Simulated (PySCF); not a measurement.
# C₄H₁₀O₂Si: runs on many settings, part 2 of 2

PySCF 2.14.0. Atoms count from 0. The steps go on from the part before.

### 6 Spin-spin couplings: X3LYP/6-31G*

Job settings and geometry (Å):

```
{"job": {"kind": "j", "xc": "X3LYP", "basis": "6-31G*", "scf": {"guess": "huckel"}}, "charge": 0, "multiplicity": 1}
C      2.472859     0.147653    -0.463742
O      1.385892    -0.740714    -0.401194
C      0.267755    -0.237155     0.293681
C     -0.702551    -1.406408     0.517896
O     -1.987324    -0.913213     0.781524
Si    -2.274702     0.591989     0.212788
C     -0.509846     0.856900    -0.447638
H      2.233654     1.044350    -1.046038
H      2.792032     0.452772     0.540622
H      3.281129    -0.392797    -0.952238
H      0.584274     0.153339     1.275538
H     -0.390861    -2.027860     1.360230
H     -0.717728    -2.022843    -0.386577
H     -2.625467     1.454398     1.336539
H     -3.280519     0.552700    -0.842857
H     -0.455228     0.659251    -1.518760
H     -0.080366     1.839668    -0.269684
```

Level: X3LYP/6-31G* indirect spin-spin coupling, non-relativistic, gas phase.

The program printed:

```text
final grid: 132896 points
cycle   1  E = -592.3604931813  dE =  2.397e+00  |g| = 5.321e+00  |ddm| = 7.188e+00
cycle   2  E = -581.6450380264  dE =  1.072e+01  |g| = 6.370e+00  |ddm| = 1.731e+01
cycle   3  E = -594.6462513895  dE = -1.300e+01  |g| = 2.953e+00  |ddm| = 1.743e+01
cycle   4  E = -597.6257112197  dE = -2.979e+00  |g| = 1.605e+00  |ddm| = 7.555e+00
cycle   5  E = -598.1324702629  dE = -5.068e-01  |g| = 5.870e-01  |ddm| = 2.488e+00
cycle   6  E = -598.1908386069  dE = -5.837e-02  |g| = 2.715e-01  |ddm| = 7.174e-01
cycle   7  E = -598.2051910887  dE = -1.435e-02  |g| = 6.615e-02  |ddm| = 2.669e-01
cycle   8  E = -598.2061304230  dE = -9.393e-04  |g| = 1.749e-02  |ddm| = 8.202e-02
cycle   9  E = -598.2062080745  dE = -7.765e-05  |g| = 4.165e-03  |ddm| = 2.436e-02
cycle  10  E = -598.2062115346  dE = -3.460e-06  |g| = 1.564e-03  |ddm| = 4.670e-03
cycle  11  E = -598.2062121615  dE = -6.269e-07  |g| = 1.967e-04  |ddm| = 1.746e-03
cycle  12  E = -598.2062121696  dE = -8.088e-09  |g| = 8.193e-05  |ddm| = 2.401e-04
cycle  13  E = -598.2062121711  dE = -1.586e-09  |g| = 2.418e-05  |ddm| = 9.853e-05
cycle  14  E = -598.2062121712  dE = -1.014e-10  |g| = 8.779e-06  |ddm| = 2.222e-05
converged SCF energy = -598.2062121712

Indirect spin-spin couplings (Hz)
  i      j    bonds     total        FC       PSO       DSO        SD
  0 C    1 O    1     12.358    12.937    -0.456    -0.124         -
  0 C    2 C    2     -2.368    -2.132    -0.231    -0.006         -
  0 C    3 C    3      5.528     5.550     0.052    -0.073         -
  0 C    6 C    3      0.209     0.200    -0.003     0.012         -
  0 C    7 H    1    150.164   149.124     0.189     0.852         -
  0 C    8 H    1    148.788   147.737     0.209     0.842         -
  0 C    9 H    1    152.771   151.789     0.187     0.794         -
  0 C   10 H    3      3.314     3.249    -0.027     0.092         -
  0 C   11 H    4     -0.365    -0.282     0.173    -0.256         -
  0 C   12 H    4     -0.337    -0.245     0.211    -0.304         -
  0 C   15 H    4      0.277     0.257    -0.003     0.023         -
  0 C   16 H    4      0.171     0.113    -0.084     0.142         -
  1 O    2 C    1     14.045    14.037     0.178    -0.170         -
  1 O    3 C    2    -14.170   -14.265     0.135    -0.040         -
  1 O    5 Si   3      2.299     2.403    -0.018    -0.023    -0.064
  1 O    6 C    2     -1.542    -1.738     0.211    -0.015         -
  1 O    7 H    2     -2.969    -2.567    -0.509     0.107         -
  1 O    8 H    2     -2.504    -2.060    -0.555     0.110         -
  1 O    9 H    2    -11.467   -10.890    -0.630     0.053         -
  1 O   10 H    2     -2.301    -1.944    -0.389     0.032         -
  1 O   11 H    3      0.120     0.161    -0.030    -0.010         -
  1 O   12 H    3     -2.484    -2.267    -0.039    -0.179         -
  1 O   15 H    3     -2.152    -2.113     0.081    -0.120         -
  1 O   16 H    3      0.127     0.123    -0.064     0.068         -
  2 C    3 C    1     57.570    57.760    -0.513     0.323         -
  2 C    4 O    2      0.170    -0.227     0.431    -0.034         -
  2 C    5 Si   2     -4.380    -4.399     0.083    -0.039    -0.025
  2 C    6 C    1     48.572    49.086    -0.822     0.308         -
  2 C    7 H    3      0.825     0.860    -0.085     0.050         -
  2 C    8 H    3      2.640     2.622    -0.104     0.122         -
  2 C    9 H    3      9.474     9.720     0.271    -0.517         -
  2 C   10 H    1    160.050   158.802    -0.196     1.443         -
  2 C   11 H    2     -0.516    -0.494    -0.110     0.088         -
  2 C   12 H    2     -2.661    -2.746    -0.062     0.148         -
  2 C   13 H    3     -0.045     0.030     0.032    -0.107         -
  2 C   14 H    3      1.131     1.358     0.092    -0.319         -
  2 C   15 H    2     -4.312    -4.367    -0.105     0.160         -
  2 C   16 H    2     -3.348    -3.262    -0.192     0.106         -
  3 C    4 O    1      8.550     9.444    -0.727    -0.167         -
  3 C    5 Si   2     -0.686    -1.161     0.446     0.021     0.009
  3 C    6 C    2      1.870     1.943    -0.132     0.059         -
  3 C    7 H    4     -0.405    -0.336     0.190    -0.260         -
  3 C    8 H    4     -0.337    -0.311     0.142    -0.168         -
  3 C   10 H    2     -1.263    -1.249    -0.145     0.131         -
  3 C   11 H    1    163.612   162.593    -0.145     1.164         -
  3 C   12 H    1    161.253   160.198    -0.169     1.224         -
  3 C   13 H    3      1.515     1.785     0.122    -0.393         -
  3 C   14 H    3      1.248     1.506     0.089    -0.348         -
  3 C   15 H    3      0.315     0.341    -0.033     0.007         -
  3 C   16 H    3      7.142     7.279     0.238    -0.375         -
  4 O    5 Si   1    -10.896    -6.132    -5.474     0.061     0.648
  4 O    6 C    2     -0.518    -0.742     0.232    -0.007         -
  4 O   10 H    3      0.148     0.164    -0.015    -0.001         -
  4 O   11 H    2     -9.569    -9.022    -0.553     0.006         -
  4 O   12 H    2     -4.944    -4.488    -0.469     0.013         -
  4 O   13 H    2     -9.225    -9.356     0.007     0.124         -
  4 O   14 H    2     -7.986    -8.132     0.001     0.145         -
  4 O   15 H    3     -0.023    -0.084    -0.053     0.113         -
  4 O   16 H    3     -1.049    -1.203    -0.073     0.227         -
  5 Si   6 C    1    -55.355   -55.549     1.387    -0.119    -1.074
  5 Si   9 H    5      0.171     0.109    -0.125     0.199    -0.013
  5 Si  10 H    3      0.147    -0.052     0.113     0.021     0.064
  5 Si  11 H    3     -8.376    -8.568    -0.136     0.379    -0.051
  5 Si  12 H    3      0.257    -0.112     0.152     0.183     0.034
  5 Si  13 H    1   -196.852  -197.253     1.280    -0.375    -0.504
  5 Si  14 H    1   -198.183  -198.583     1.282    -0.371    -0.511
  5 Si  15 H    2      6.096     5.787     0.379     0.028    -0.098
  5 Si  16 H    2      2.168     2.101     0.234     0.072    -0.238
  6 C    7 H    4      0.292     0.104    -0.137     0.325         -
  6 C    8 H    4      0.532     0.517     0.082    -0.067         -
  6 C    9 H    4     -0.251    -0.163     0.195    -0.283         -
  6 C   10 H    2      3.354     3.332    -0.066     0.089         -
  6 C   11 H    3      5.401     5.530     0.274    -0.403         -
  6 C   12 H    3      1.357     1.302     0.047     0.007         -
  6 C   13 H    2      5.866     6.172    -0.118    -0.188         -
  6 C   14 H    2      7.291     7.597    -0.133    -0.173         -
  6 C   15 H    1    144.170   142.001     1.060     1.109         -
  6 C   16 H    1    145.326   143.138     1.131     1.057         -
  7 H    8 H    2    -10.128    -9.052     1.111    -2.188         -
  7 H    9 H    2    -12.972   -11.778     1.201    -2.395         -
  7 H   10 H    4      0.467     0.689     0.131    -0.353         -
  7 H   11 H    5     -0.381     0.092     0.836    -1.309         -
  7 H   12 H    5     -0.336    -0.006     0.592    -0.922         -
  7 H   13 H    6     -0.262     0.005     0.222    -0.489         -
  7 H   14 H    6     -0.304    -0.005     0.229    -0.528         -
  7 H   15 H    5      0.508    -0.018    -0.897     1.423         -
  7 H   16 H    5      0.878     0.123    -1.215     1.969         -
  8 H    9 H    2    -13.514   -12.290     1.211    -2.434         -
  8 H   10 H    4      0.960     0.248    -1.348     2.060         -
  8 H   12 H    5     -0.383     0.048     0.787    -1.218         -
  8 H   13 H    6     -0.189    -0.006     0.182    -0.364         -
  8 H   14 H    6     -0.484     0.012     0.451    -0.948         -
  8 H   15 H    5     -0.426    -0.023     0.632    -1.035         -
  9 H   10 H    4     -0.972    -0.289     0.952    -1.635         -
  9 H   11 H    5     -0.354    -0.034     0.542    -0.862         -
  9 H   12 H    5     -0.304    -0.056     0.482    -0.730         -
  9 H   13 H    6     -0.434    -0.003     0.498    -0.929         -
  9 H   14 H    6     -0.421    -0.019     0.445    -0.848         -
  9 H   15 H    5     -0.245     0.039     0.412    -0.696         -
  9 H   16 H    5     -0.317     0.106     0.623    -1.046         -
 10 H   11 H    3      6.720     6.532    -0.534     0.721         -
 10 H   12 H    3      7.863     8.810     1.413    -2.361         -
 10 H   14 H    4     -1.351    -0.169     0.647    -1.829         -
 10 H   15 H    3      8.877     9.772     1.396    -2.292         -
 10 H   16 H    3      7.354     7.147    -0.554     0.761         -
 11 H   12 H    2    -11.278   -10.542     0.899    -1.635         -
 11 H   13 H    4     -0.959    -0.320     0.542    -1.180         -
 11 H   14 H    4     -0.521     0.471     0.898    -1.891         -
 11 H   15 H    4     -1.078    -0.394     1.105    -1.788         -
 12 H   13 H    4     -0.432     0.783     0.860    -2.076         -
 12 H   14 H    4     -0.518    -0.186     0.048    -0.380         -
 12 H   16 H    4     -1.121    -0.453     1.084    -1.752         -
 13 H   14 H    2     25.115    27.234     0.131    -2.250         -
 13 H   15 H    3      3.532     4.976     0.636    -2.081         -
 13 H   16 H    3      1.129     1.292    -0.183     0.020         -
 14 H   15 H    3      2.857     2.870    -0.361     0.348         -
 14 H   16 H    3     -0.166     0.834     0.417    -1.418         -
 15 H   16 H    2    -16.242   -15.803     1.155    -1.595         -
```

Wall time 24 s (1 thread of Arm Neoverse V1, shared host); peak memory 0.88 GiB.

This basis has no tight s functions, so the Fermi-contact terms are rough.

This run: J(Si5,H14) -198.2 Hz, J(Si5,H13) -196.9 Hz, J(C3,H11) 163.6 Hz (means over like pairs).

### 7 Side by side: electronic excitations

Excitations and ground-state properties, with basis size and wall time:

```tsv
run	lowest singlet (eV)	brightest (eV)	f	gap (eV)	α (Å³)	μ (D)	functions	time
HSE06/IGLO-II	6.94	6.94	0.016	7.32	10.92	2.19	227	62 s
PBE0/6-31G	6.70	6.98	0.047	7.99	9.69	3.03	87	9.8 s
```

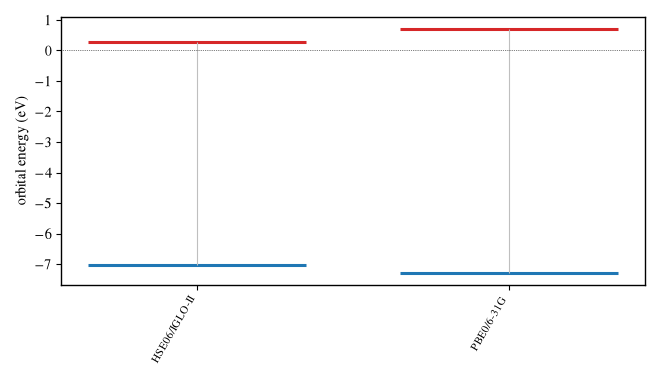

HOMO (blue) and LUMO (red) run by run.

### 8 Comparing the runs: spin-spin couplings

Couplings (Hz), each a mean over the pairs like the one named, with basis size and wall time:

```tsv
run	Si5–H14	Si5–H13	C3–H11	C3–H12	C2–H10	C0–H7	C6–H16	functions	time
PBE0/6-31++G**	-193.8	-192.4	164.6	160.1	159.0	151.8	144.2	190	41 s
X3LYP/6-31G*	-198.2	-196.9	163.6	161.3	160.1	150.6	145.3	122	24 s
```

### 9 Results

This closing draws on all 2 parts.

| quantity | value |
| --- | --- |
| lowest singlet (HSE06/IGLO-II) | 6.94 eV (179 nm), f = 0.016 |
| lowest triplet | 6.60 eV |
| largest coupling of the table (PBE0/6-31++G**) | 1J(Si,H) Si5–H14, -193.8 Hz |
| range of the lowest singlet | 6.70 to 6.94 eV |
| range of J(Si5,H14), mean over like pairs | -198.2 to -193.8 Hz |
| property runs in this session | 5, of which 1 failed and 0 gave unsound results |

In words: Single values in the summary come from the first run of each kind that ended normally (HSE06/IGLO-II; PBE0/6-31++G**), which need not be the best level. The first singlet state (HOMO−1→LUMO 0.54, HOMO→LUMO 0.44) lies at 6.94 eV and is weak. The lowest triplet lies 0.34 eV below the lowest singlet. The basis of HSE06/IGLO-II has no diffuse functions, so Rydberg states are missing and the high states are unreliable. In the run at PBE0/6-31++G**, the largest coupling of the table is Si5–H14, -193.8 Hz, of which the Fermi-contact term gives -194.0 Hz. Couplings across rotatable bonds belong to this one conformer; where others are populated, the observed values are averages. The lowest singlet runs from 6.70 eV (PBE0/6-31G) to 6.94 eV (HSE06/IGLO-II), while the orbital gap spans 7.32 to 7.99 eV. The lowest state need not be the same one in every run. The runs solved for a few states only, so the brightest column depends on that window. The coupling Si5–H14, as a mean over pairs of its kind, runs from -198.2 Hz (X3LYP/6-31G*) to -193.8 Hz (PBE0/6-31++G**). Couplings from bases without tight functions are rough.
